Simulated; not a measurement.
System: SnSeS (slab).

```xyz
3
Lattice="3.7680 0.0000 0.0000 -1.8840 3.2632 0.0000 0.0000 0.0000 32.0000" Properties=species:S:1:pos:R:3 pbc="T T T"
Sn    0.0000    0.0000   16.0480
S     0.0000    2.1755   17.5242
Se    0.0000    2.1755   14.4224
```

Not relaxed (largest force 1.7 eV/Å).

The calculation used DFT PBE+D3(BJ), scalar-relativistic, plane waves, PAW.

What can the converged valence pseudo-density and electron localisation function tell about the bonding?

Sn–S (2.63 Å): ρ at the midpoint is about 0.41 e/Å³; the ELF peaks at about 0.90 in the valence shell of S, 0.9 Å from its nucleus, and is about 0.55 at the midpoint.
Sn–Se (2.72 Å): ρ at the midpoint is about 0.39 e/Å³; the ELF is about 0.60 at the midpoint.

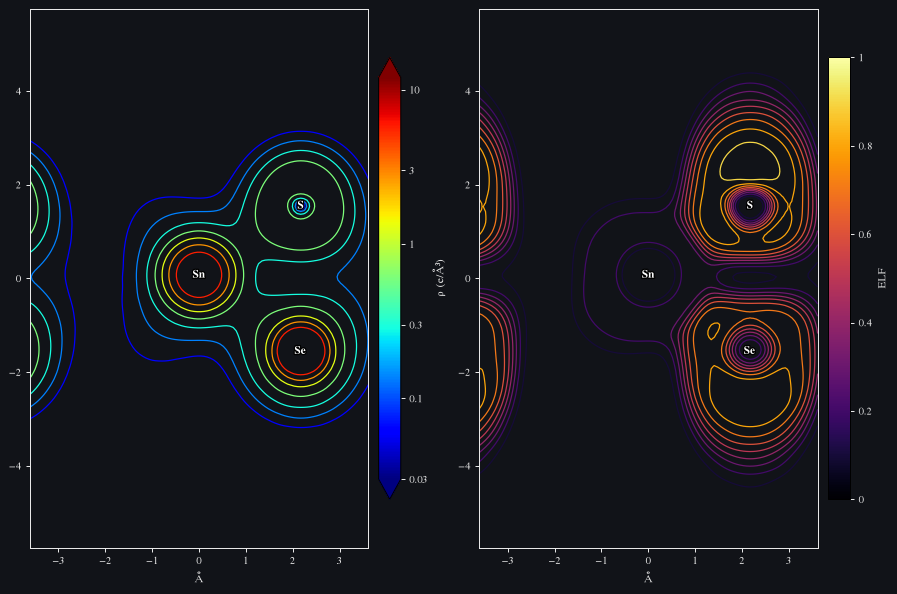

Computed valence pseudo-density and electron localisation function on the (110) plane of the calculation cell, a cut from vacuum to vacuum, in this order. 

Cost: the PBE+D3(BJ) single point behind this (3 atoms in its input) took 15 s (wall time) on one thread of Intel Xeon Platinum 8488C (Sapphire Rapids), with a peak memory of 0.6 GiB. The host was shared, so the time is rough. The program was a development build.
